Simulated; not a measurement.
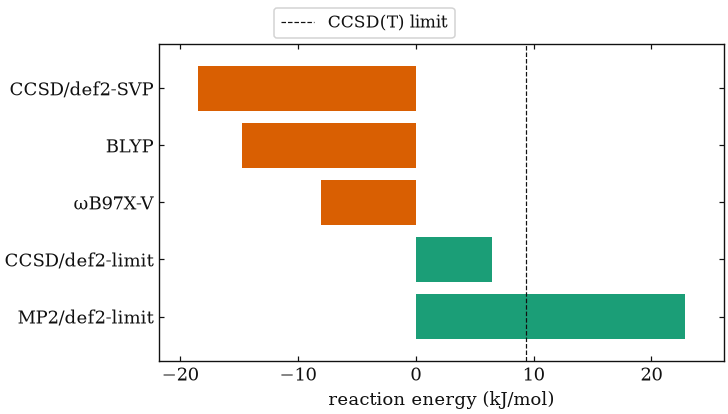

Electronic reaction energy of CHBr₂Cl (ClC(Br)Br) + HF (F) → CHBr₂F (FC(Br)Br) + HCl (Cl) (SMILES in brackets) at several levels (functionals in def2-TZVPP unless a basis is named), isolated molecules at PBE0-D4 triple-zeta geometries, minima by their frequencies, no zero-point or thermal terms. The line is frozen-core CCSD(T) at the basis limit (MP2 extrapolated from triple and quadruple zeta, plus CCSD(T) less MP2 in a smaller set). No dispersion term is added to BLYP. The distance of CCSD/def2-SVP to the limit includes basis error. The limit lies 8.3 kJ/mol from CCSD(T)/def2-TZVPP, so the line itself is uncertain by a part of that.

What range do the values span, the line included?

From −18.5 kJ/mol (CCSD/def2-SVP) to 22.8 kJ/mol (MP2/def2-limit).

What do zero-point energy and temperature add?

Zero-point change −2.6 kJ/mol; at 298.15 K and 1 bar the CCSD(T) limit plus thermal terms gives an enthalpy of reaction of 5.8 and a free energy of 5.3 kJ/mol (harmonic PBE0-D4 modes, ideal gas).

Caveats: no scalar relativity up to krypton; outer-core shells are correlated without core-valence functions, which makes the correlated values less sure.
